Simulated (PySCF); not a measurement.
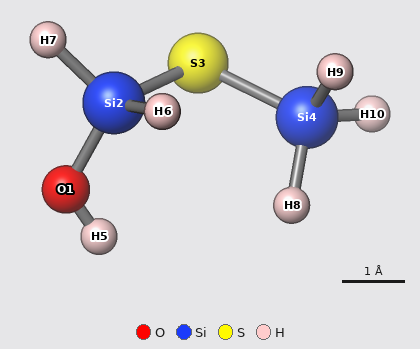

*The structure as given in the input (ball-and-stick view, seen at a tilt; atoms are numbered from 1 in the order of the input).*

Bond lengths as drawn: H–O 0.96 Å, H–Si 1.48 to 1.49 Å, O–Si 1.64 Å and S–Si 2.14 Å.

## Geometry relaxation, with input and output: Si₂H₆SO (part 1 of 4)

- system: Si₂H₆SO, SMILES O[SiH2]S[SiH3]
- method: HF/STO-3G, RHF (PySCF 2.14.0)

The geometry comes from this level: PBE0-D4/def2-TZVP. Figures and captions count atoms from 1; the log counts them from 0 in places.

### Output
```
#|     Arguments passed to driver run_optimizer():      |#
convergence_set           GAU_TIGHT
customengine              <pyscf.geomopt.geometric_solver.PySCFEngine object>
maxiter                   60
----------------------------------------------------------
Custom engine selected.
Bonds will be generated from interatomic distances less than 1.20 times sum of covalent radii
30 internal coordinates being used (instead of 30 Cartesians)
Internal coordinate system (atoms numbered from 1):
Distance 1-2
Distance 1-5
Distance 2-3
Distance 2-6
Distance 2-7
Distance 3-4
Distance 4-8
Distance 4-9
Distance 4-10
Angle 2-1-5
Angle 1-2-3
Angle 1-2-6
Angle 1-2-7
Angle 3-2-6
Angle 3-2-7
Angle 6-2-7
Angle 2-3-4
Angle 3-4-8
Angle 3-4-9
Angle 3-4-10
Angle 8-4-9
Angle 8-4-10
Angle 9-4-10
Dihedral 5-1-2-3
Dihedral 5-1-2-6
Dihedral 5-1-2-7
Dihedral 1-2-3-4
Dihedral 6-2-3-4
Dihedral 7-2-3-4
Dihedral 2-3-4-8
Dihedral 2-3-4-9
Dihedral 2-3-4-10
Translation-X 1-10
Translation-Y 1-10
Translation-Z 1-10
Rotation-A 1-10
Rotation-B 1-10
Rotation-C 1-10
<class 'geometric.internal.Distance'> : 9
<class 'geometric.internal.Angle'> : 14
<class 'geometric.internal.Dihedral'> : 9
<class 'geometric.internal.TranslationX'> : 1
<class 'geometric.internal.TranslationY'> : 1
<class 'geometric.internal.TranslationZ'> : 1
<class 'geometric.internal.RotationA'> : 1
<class 'geometric.internal.RotationB'> : 1
<class 'geometric.internal.RotationC'> : 1
> ===== Optimization Info: ====
> Job type: Energy minimization
> Maximum number of optimization cycles: 60
> Initial / maximum trust radius (Angstrom): 0.100 / 0.300
> Convergence Criteria:
> Will converge when all 5 criteria are reached:
>  |Delta-E| < 1.00e-06
>  RMS-Grad  < 1.00e-05
>  Max-Grad  < 1.50e-05
>  RMS-Disp  < 4.00e-05
>  Max-Disp  < 6.00e-05
> === End Optimization Info ===

Geometry optimization cycle 1
Cartesian coordinates (Angstrom)
 Atom        New coordinates             dX        dY        dZ
   O  -0.787700   1.827400  -1.310100    0.000000  0.000000  0.000000
  Si   0.445400   0.756200  -1.169600    0.000000  0.000000  0.000000
   S  -0.218600  -1.256500  -0.892000    0.000000  0.000000  0.000000
  Si  -0.107300  -1.272600   1.241500    0.000000  0.000000  0.000000
   H  -1.452700   1.841800  -0.619900    0.000000  0.000000  0.000000
   H   1.321800   1.091100  -0.014900    0.000000 -0.000000  0.000000
   H   1.177300   0.825700  -2.450000    0.000000  0.000000  0.000000
   H  -0.775700  -0.070900   1.809400    0.000000  0.000000  0.000000
   H   1.298800  -1.301200   1.713800    0.000000  0.000000  0.000000
   H  -0.818200  -2.492300   1.694800    0.000000  0.000000  0.000000

WARN: Mole.unit (angstrom) is changed to Bohr

converged SCF energy = -1041.76438108742
--------------- RHF_Scanner gradients ---------------
         x                y                z
0 O    -0.0027539751    -0.0224714098     0.0324579629
1 Si    -0.0364205035     0.0237181059    -0.0032304515
2 S    -0.0061123427    -0.0172915201    -0.0158689082
3 Si     0.0058073929     0.0082698522    -0.0145515542
4 H     0.0122495405     0.0079772143    -0.0251392279
5 H     0.0160453882     0.0030610838     0.0261995513
6 H     0.0125982177    -0.0022287382    -0.0259951707
7 H    -0.0148897433     0.0265176478     0.0113287050
8 H     0.0296922771    -0.0009174572     0.0089546038
9 H    -0.0162162518    -0.0266347786     0.0058444896
----------------------------------------------
cycle 1: E = -1041.76438109  dE = -1041.76  norm(grad) = 0.100141
Step    0 : Gradient = 3.167e-02/4.358e-02 (rms/max) Energy = -1041.7643810874
Hessian Eigenvalues: 2.30000e-02 2.30000e-02 2.30000e-02 ... 2.50000e-01 4.42907e-01 5.57876e-01

Geometry optimization cycle 2
Cartesian coordinates (Angstrom)
 Atom        New coordinates             dX        dY        dZ
   O  -0.779863   1.852150  -1.353452    0.007837  0.024750 -0.043352
  Si   0.471900   0.771920  -1.205464    0.026500  0.015720 -0.035864
   S  -0.174935  -1.206720  -0.829169    0.043665  0.049780  0.062831
  Si  -0.139376  -1.308476   1.277186   -0.032076 -0.035876  0.035686
   H  -1.357898   1.814247  -0.558449    0.094802 -0.027553  0.061451
   H   1.340007   1.185227  -0.194479    0.018207  0.094127 -0.179579
   H   1.130662   0.832884  -2.430037   -0.046638  0.007184  0.019963
   H  -0.796743  -0.218392   1.833408   -0.021043 -0.147492  0.024008
   H   1.163043  -1.305185   1.763826   -0.135757 -0.003985  0.050026
   H  -0.773697  -2.468955   1.699630    0.044503  0.023345  0.004830
converged SCF energy = -1041.77547031388
--------------- RHF_Scanner gradients ---------------
         x                y                z
0 O     0.0135736315    -0.0096728230     0.0014320380
1 Si     0.0102187072     0.0175713023    -0.0045542496
2 S    -0.0005595052    -0.0025660279     0.0009293461
3 Si    -0.0009433072    -0.0025879132     0.0219290149
4 H    -0.0010202718     0.0004673797    -0.0007833927
5 H    -0.0122443015    -0.0053475815    -0.0147219003
6 H    -0.0095476911     0.0014082328     0.0163787756
7 H     0.0106703764    -0.0174153758    -0.0087613584
8 H    -0.0197929409     0.0000187974    -0.0070999685
9 H     0.0096453025     0.0181240092    -0.0047483050
----------------------------------------------
cycle 2: E = -1041.77547031  dE = -0.0110892  norm(grad) = 0.0578677
Step    1 : Displace = 1.098e-01/2.036e-01 (rms/max) Trust = 1.000e-01 (=) Grad = 1.830e-02/2.222e-02 (rms/max) E (change) = -1041.7754703139 (-1.109e-02) Quality = 0.597
Hessian Eigenvalues: 2.28928e-02 2.30000e-02 2.30014e-02 ... 2.90323e-01 4.40559e-01 5.53365e-01

Geometry optimization cycle 3
Cartesian coordinates (Angstrom)
 Atom        New coordinates             dX        dY        dZ
   O  -0.797773   1.849861  -1.338917   -0.017911 -0.002288  0.014536
  Si   0.471597   0.766405  -1.210395   -0.000303 -0.005514 -0.004931
   S  -0.172727  -1.203909  -0.836531    0.002208  0.002811 -0.007362
  Si  -0.144972  -1.297567   1.266470   -0.005595  0.010909 -0.010715
   H  -1.349888   1.800657  -0.524453    0.008010 -0.013590  0.033996
   H   1.370370   1.186225  -0.179566    0.030363  0.000998  0.014913
   H   1.140445   0.815061  -2.467222    0.009782 -0.017824 -0.037185
   H  -0.837994  -0.185068   1.836001   -0.041251  0.033324  0.002593
   H   1.190016  -1.283094   1.772267    0.026974  0.022091  0.008441
   H  -0.785975  -2.499871   1.685344   -0.012278 -0.030917 -0.014286
converged SCF energy = -1041.77913224064
--------------- RHF_Scanner gradients ---------------
         x                y                z
0 O     0.0056210130    -0.0038552632     0.0003358303
1 Si    -0.0068208504     0.0032305161    -0.0006044516
2 S     0.0003852181     0.0004656358     0.0010990710
3 Si     0.0002002121    -0.0008177797    -0.0030898222
4 H    -0.0010403761     0.0001317938    -0.0000570857
5 H     0.0011617736     0.0002174116     0.0009787879
6 H     0.0007182919     0.0004627832    -0.0012530346
7 H    -0.0010878104     0.0018325965     0.0008463245
8 H     0.0018038996    -0.0001431232     0.0006199356
9 H    -0.0009413715    -0.0015245710     0.0011244448
----------------------------------------------
cycle 3: E = -1041.77913224  dE = -0.00366193  norm(grad) = 0.0116136
Step    2 : Displace = 3.268e-02/5.275e-02 (rms/max) Trust = 1.000e-01 (=) Grad = 3.673e-03/7.571e-03 (rms/max) E (change) = -1041.7791322406 (-3.662e-03) Quality = 0.928
Hessian Eigenvalues: 2.26939e-02 2.29993e-02 2.30000e-02 ... 3.27914e-01 4.16570e-01 5.52863e-01

Geometry optimization cycle 4
Cartesian coordinates (Angstrom)
 Atom        New coordinates             dX        dY        dZ
   O  -0.802134   1.846969  -1.323319   -0.004361 -0.002893  0.015598
  Si   0.477105   0.760895  -1.213987    0.005509 -0.005510 -0.003592
   S  -0.165904  -1.208701  -0.840398    0.006823 -0.004792 -0.003867
  Si  -0.150187  -1.289733   1.263929   -0.005215  0.007834 -0.002541
   H  -1.330551   1.795651  -0.493758    0.019337 -0.005007  0.030695
   H   1.381876   1.181392  -0.191411    0.011505 -0.004833 -0.011845
   H   1.133235   0.806097  -2.475501   -0.007209 -0.008963 -0.008279
   H  -0.862073  -0.189500   1.824118   -0.024079 -0.004432 -0.011883
   H   1.177696  -1.255291   1.779134   -0.012320  0.027804  0.006867
   H  -0.775965  -2.499079   1.674193    0.010010  0.000792 -0.011151
converged SCF energy = -1041.77928054771
--------------- RHF_Scanner gradients ---------------
         x                y                z
0 O     0.0009434642    -0.0006775601     0.0008999796
1 Si    -0.0018075248     0.0004806827    -0.0000906091
2 S     0.0000876054     0.0003371834     0.0002292147
3 Si     0.0002003725     0.0002073285    -0.0004403167
4 H    -0.0002036631    -0.0000464646    -0.0007730640
5 H     0.0003469262     0.0000369810     0.0003151493
6 H     0.0003446217    -0.0001808311    -0.0003019563
7 H    -0.0000078642     0.0000670200     0.0000524696
8 H     0.0002249357    -0.0001760786     0.0001134128
9 H    -0.0001288737    -0.0000482613    -0.0000042799
----------------------------------------------
cycle 4: E = -1041.77928055  dE = -0.000148307  norm(grad) = 0.00270965
Step    3 : Displace = 2.073e-02/3.652e-02 (rms/max) Trust = 1.414e-01 (+) Grad = 8.569e-04/1.873e-03 (rms/max) E (change) = -1041.7792805477 (-1.483e-04) Quality = 1.286
Hessian Eigenvalues: 1.52914e-02 2.29991e-02 2.30087e-02 ... 3.30340e-01 4.11649e-01 5.64464e-01

Geometry optimization cycle 5
Cartesian coordinates (Angstrom)
 Atom        New coordinates             dX        dY        dZ
   O  -0.801680   1.842709  -1.304685    0.000454 -0.004260  0.018634
  Si   0.483918   0.755257  -1.221403    0.006812 -0.005638 -0.007417
   S  -0.154296  -1.216044  -0.843208    0.011608 -0.007342 -0.002810
  Si  -0.160261  -1.286150   1.262436   -0.010075  0.003583 -0.001493
   H  -1.298590   1.795025  -0.454764    0.031961 -0.000625  0.038994
   H   1.401434   1.177847  -0.213559    0.019559 -0.003544 -0.022148
   H   1.117382   0.804357  -2.492566   -0.015853 -0.001741 -0.017065
   H  -0.903013  -0.199968   1.808518   -0.040940 -0.010468 -0.015600
   H   1.159844  -1.216570   1.791099   -0.017852  0.038720  0.011965
   H  -0.761638  -2.507764   1.671132    0.014327 -0.008684 -0.003061
converged SCF energy = -1041.77934048065
--------------- RHF_Scanner gradients ---------------
         x                y                z
0 O    -0.0007981704     0.0012561751    -0.0000449513
1 Si     0.0013653884    -0.0006297591     0.0000290678
2 S    -0.0002902916    -0.0000773950    -0.0000299877
3 Si     0.0003765660     0.0000302411     0.0005122657
4 H     0.0000291925    -0.0005012278    -0.0001778600
5 H    -0.0004173633     0.0000620844    -0.0003795843
6 H    -0.0001213724    -0.0000595449     0.0004463415
7 H     0.0001837438    -0.0001237204    -0.0000903937
8 H    -0.0003292185    -0.0001005585    -0.0001230210
9 H     0.0000015255     0.0001437050    -0.0001418771
----------------------------------------------
cycle 5: E = -1041.77934048  dE = -5.99329e-05  norm(grad) = 0.00245562
Step    4 : Displace = 3.010e-02/5.010e-02 (rms/max) Trust = 2.000e-01 (+) Grad = 7.765e-04/1.504e-03 (rms/max) E (change) = -1041.7793404806 (-5.993e-05) Quality = 1.371
Hessian Eigenvalues: 5.83724e-03 2.30042e-02 2.30264e-02 ... 3.44841e-01 4.96517e-01 5.64038e-01

Geometry optimization cycle 6
Cartesian coordinates (Angstrom)
 Atom        New coordinates             dX        dY        dZ
   O  -0.799106   1.833538  -1.272841    0.002574 -0.009172  0.031843
  Si   0.491710   0.745980  -1.230420    0.007792 -0.009277 -0.009017
   S  -0.134788  -1.228202  -0.848222    0.019508 -0.012158 -0.005014
  Si  -0.175185  -1.279573   1.257798   -0.014924  0.006577 -0.004638
   H  -1.252489   1.800778  -0.397492    0.046101  0.005753  0.057272
   H   1.433337   1.165889  -0.243492    0.031902 -0.011959 -0.029933
   H   1.091105   0.800542  -2.517887   -0.026278 -0.003815 -0.025321
   H  -0.966972  -0.217822   1.780330   -0.063959 -0.017854 -0.028189
   H   1.131739  -1.153675   1.807586   -0.028105  0.062896  0.016487
   H  -0.736250  -2.518755   1.667641    0.025388 -0.010991 -0.003491
converged SCF energy = -1041.77940067767
--------------- RHF_Scanner gradients ---------------
         x                y                z
0 O    -0.0018194113     0.0021335463    -0.0005629924
1 Si     0.0026638725    -0.0015716964    -0.0000473521
2 S    -0.0004461945    -0.0001102820    -0.0002029344
3 Si     0.0000237729    -0.0000250651     0.0011215845
4 H    -0.0001315481    -0.0005277769     0.0004157094
5 H    -0.0003887149     0.0001660985    -0.0002099207
6 H    -0.0000845138    -0.0000965396     0.0003384771
7 H     0.0004558152    -0.0004906124    -0.0002988008
8 H    -0.0005012903    -0.0000587146    -0.0002193466
9 H     0.0002282123     0.0005810422    -0.0003344240
----------------------------------------------
cycle 6: E = -1041.77940068  dE = -6.0197e-05  norm(grad) = 0.00462862
Step    5 : Displace = 4.691e-02/7.336e-02 (rms/max) Trust = 2.828e-01 (+) Grad = 1.464e-03/3.093e-03 (rms/max) E (change) = -1041.7794006777 (-6.020e-05) Quality = 1.539
Hessian Eigenvalues: 2.33563e-03 2.30040e-02 2.31243e-02 ... 3.42008e-01 5.43045e-01 5.69679e-01

Geometry optimization cycle 7
Cartesian coordinates (Angstrom)
 Atom        New coordinates             dX        dY        dZ
   O  -0.790945   1.815865  -1.215023    0.008162 -0.017673  0.057818
  Si   0.502516   0.730917  -1.244832    0.010807 -0.015063 -0.014411
   S  -0.095517  -1.250278  -0.854811    0.039271 -0.022077 -0.006589
  Si  -0.201378  -1.269734   1.249341   -0.026193  0.009839 -0.008457
   H  -1.163733   1.818162  -0.301927    0.088756  0.017384  0.095565
   H   1.488987   1.145314  -0.301146    0.055650 -0.020574 -0.057655
   H   1.036694   0.795579  -2.559567   -0.054411 -0.004963 -0.041680
   H  -1.081580  -0.257005   1.728225   -0.114608 -0.039182 -0.052104
   H   1.075229  -1.041203   1.836577   -0.056510  0.112472  0.028991
   H  -0.687174  -2.538918   1.666163    0.049075 -0.020163 -0.001478
converged SCF energy = -1041.77947619207
--------------- RHF_Scanner gradients ---------------
         x                y                z
0 O    -0.0020224198     0.0020191623    -0.0005362157
1 Si     0.0031232250    -0.0014336060    -0.0000082286
2 S    -0.0004166504    -0.0001916034    -0.0003168998
3 Si     0.0003284502     0.0001338590     0.0007692985
4 H     0.0000893680    -0.0004494116     0.0004327506
5 H    -0.0006049449     0.0000088689    -0.0004172542
6 H    -0.0002893106    -0.0000632979     0.0005951006
7 H     0.0001619695    -0.0001466512    -0.0001369238
8 H    -0.0004368817    -0.0000126448    -0.0002137114
9 H     0.0000671947     0.0001353246    -0.0001679161
----------------------------------------------
cycle 7: E = -1041.77947619  dE = -7.55144e-05  norm(grad) = 0.00479858
Step    6 : Displace = 8.541e-02/1.321e-01 (rms/max) Trust = 3.000e-01 (+) Grad = 1.517e-03/3.437e-03 (rms/max) E (change) = -1041.7794761921 (-7.551e-05) Quality = 1.276
Hessian Eigenvalues: 1.93879e-03 2.30104e-02 2.31913e-02 ... 3.39569e-01 4.76290e-01 5.65516e-01

Geometry optimization cycle 8
Cartesian coordinates (Angstrom)
 Atom        New coordinates             dX        dY        dZ
   O  -0.786818   1.807565  -1.191943    0.004127 -0.008300  0.023080
  Si   0.504945   0.725983  -1.250829    0.002428 -0.004934 -0.005998
   S  -0.075752  -1.259161  -0.855183    0.019765 -0.008883 -0.000373
  Si  -0.212195  -1.267915   1.246931   -0.010816  0.001818 -0.002411
   H  -1.125862   1.832460  -0.266501    0.037871  0.014298  0.035427
   H   1.512345   1.139502  -0.326851    0.023358 -0.005812 -0.025705
   H   1.011243   0.793838  -2.577811   -0.025451 -0.001741 -0.018244
   H  -1.128151  -0.278837   1.707166   -0.046571 -0.021832 -0.021060
   H   1.049111  -0.997330   1.850794   -0.026118  0.043873  0.014217
   H  -0.665767  -2.547404   1.667228    0.021408 -0.008486  0.001065
converged SCF energy = -1041.77950148888
--------------- RHF_Scanner gradients ---------------
         x                y                z
0 O    -0.0007505867     0.0008144223    -0.0002408546
1 Si     0.0009431933    -0.0006661545    -0.0000339995
2 S    -0.0001999453    -0.0001293532    -0.0001339031
3 Si    -0.0002541446    -0.0001350342     0.0004946326
4 H    -0.0000555982    -0.0001502390     0.0002731330
5 H     0.0000294403     0.0001158794     0.0000879346
6 H     0.0000217360     0.0000172041    -0.0001266469
7 H     0.0002319800    -0.0002669910    -0.0001420826
8 H    -0.0001154057     0.0000368961    -0.0000608651
9 H     0.0001493309     0.0003633699    -0.0001173483
----------------------------------------------
cycle 8: E = -1041.77950149  dE = -2.52968e-05  norm(grad) = 0.00186875
Step    7 : Displace = 3.581e-02/5.565e-02 (rms/max) Trust = 3.000e-01 (=) Grad = 5.909e-04/1.155e-03 (rms/max) E (change) = -1041.7795014889 (-2.530e-05) Quality = 1.200
Hessian Eigenvalues: 2.02767e-03 2.21970e-02 2.30184e-02 ... 3.34660e-01 3.85180e-01 5.65235e-01

Geometry optimization cycle 9
Cartesian coordinates (Angstrom)
 Atom        New coordinates             dX        dY        dZ
   O  -0.787030   1.805161  -1.190164   -0.000212 -0.002404  0.001779
  Si   0.504247   0.725938  -1.251185   -0.000698 -0.000045 -0.000356
   S  -0.070650  -1.260224  -0.854553    0.005103 -0.001062  0.000631
  Si  -0.212613  -1.268042   1.246742   -0.000418 -0.000127 -0.000188
   H  -1.121466   1.837293  -0.263642    0.004395  0.004833  0.002859
   H   1.514149   1.139831  -0.330725    0.001804  0.000328 -0.003874
   H   1.006895   0.793412  -2.579076   -0.004348 -0.000426 -0.001265
   H  -1.132390  -0.280355   1.705044   -0.004239 -0.001518 -0.002122
   H   1.046769  -0.995078   1.853977   -0.002342  0.002252  0.003184
   H  -0.664811  -2.549235   1.666580    0.000956 -0.001832 -0.000648
converged SCF energy = -1041.77950612214
--------------- RHF_Scanner gradients ---------------
         x                y                z
0 O     0.0000391279     0.0000589290     0.0000011729
1 Si     0.0001990022    -0.0000131517    -0.0000527830
2 S    -0.0000444056     0.0000398788     0.0000053413
3 Si     0.0001428498     0.0000766011    -0.0000729465
4 H    -0.0000619131    -0.0000379495     0.0000139897
5 H    -0.0000745759    -0.0000370223    -0.0000951411
6 H    -0.0000589349    -0.0000197221     0.0001378981
7 H    -0.0001033801     0.0000620610     0.0000395374
8 H    -0.0000176351     0.0000187055    -0.0000209606
9 H    -0.0000201351    -0.0001483298     0.0000438918
----------------------------------------------
cycle 9: E = -1041.77950612  dE = -4.63326e-06  norm(grad) = 0.000410632
Step    8 : Displace = 4.211e-03/7.162e-03 (rms/max) Trust = 3.000e-01 (=) Grad = 1.299e-04/2.063e-04 (rms/max) E (change) = -1041.7795061221 (-4.633e-06) Quality = 1.041
Hessian Eigenvalues: 2.14305e-03 1.65208e-02 2.30179e-02 ... 3.37581e-01 3.92701e-01 5.64625e-01
```

The PySCF run behind this (10 atoms in its input) needed 32 s (wall time) on one thread of Arm Neoverse V1. The host was shared, so the time is rough.
